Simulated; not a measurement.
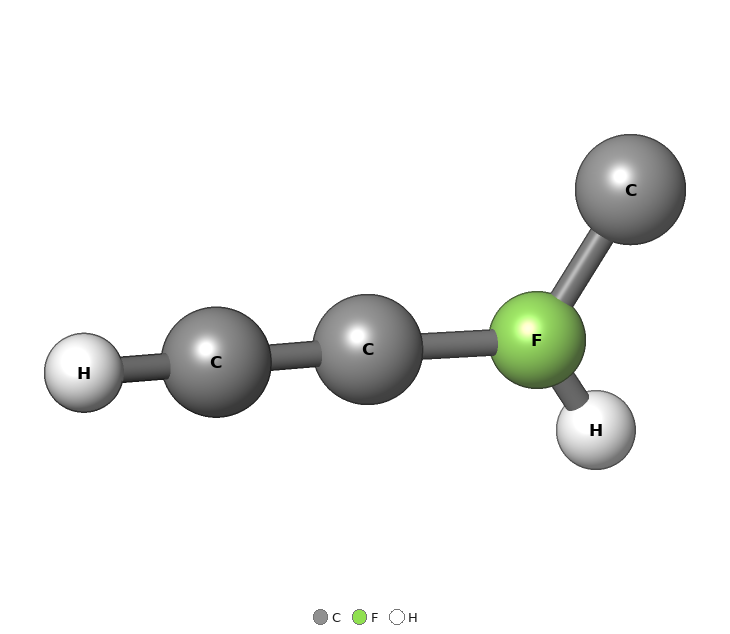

The structure as it stands in the input.

Input:

```yaml
crystal:
  periodic: [false, false, false]
  atoms:
    - {symbol: C, position_ang: [-0.285433, 1.046726, -1.084167]}
    - {symbol: C, position_ang: [-0.051714, 0.227491, -0.213441]}
    - {symbol: C, position_ang: [-0.108024, -1.945706, 0.643715]}
    - {symbol: F, position_ang: [0.225587, -0.662650, 0.782577]}
    - {symbol: H, position_ang: [-0.491541, 1.759723, -1.847042]}
    - {symbol: H, position_ang: [0.634471, -0.462998, 1.570646]}
basis:
  gaussian: {orbitals: def2-SVP}
magnetization: {spin_polarized: true, initial_magnetization: 1}
hamiltonian: {xc: pbe, dispersion: d4}
relax: {f_tol: 0.03, max_steps: 250}
```

Command:

```sh
dft run in.yaml --threads 2 --pin off --events-out ev --progress --plain --max-ram 4352MiB
```

What the program printed (its end):

```
mean field -5842.07363362 eV, -214.6922461360 hartree, gradient 1.3e-6 eV, S^2 0.752322; 4 other end points of the search recorded, 0 dependent functions left out
the calculation of the forces begins
reference -5842.07365934 eV, -214.6922470810 hartree; 15, 14 occupied and 51, 52 virtual orbitals, 738 factors
Total energy: -5842.12455883 eV, -214.6941176028 hartree
Atom 0 at    -0.379980     1.611468    -1.287963 Å, force    -0.002900     0.009127    -0.007384 eV/Å
Atom 1 at    -0.063654     0.765181    -0.468658 Å, force     0.002593    -0.006646     0.007464 eV/Å
Atom 2 at     0.106702    -2.964148     1.639185 Å, force     0.000390     0.000119     0.000236 eV/Å
Atom 3 at     0.704111    -1.826785     1.726832 Å, force    -0.000399    -0.000172     0.000550 eV/Å
Atom 4 at    -0.661215     2.361648    -2.014748 Å, force     0.000760    -0.002678     0.001970 eV/Å
Atom 5 at     0.217381     0.015222     0.257639 Å, force    -0.000445     0.000250    -0.002836 eV/Å
Dipole moment:     0.085746     0.133159     0.027485 e Å
```

Time and hardware: the run behind this (6 atoms in its input) took 1.9 min (wall time) on 2 threads of Arm Neoverse V1. The host was shared, so the time is rough. The program was a development build.
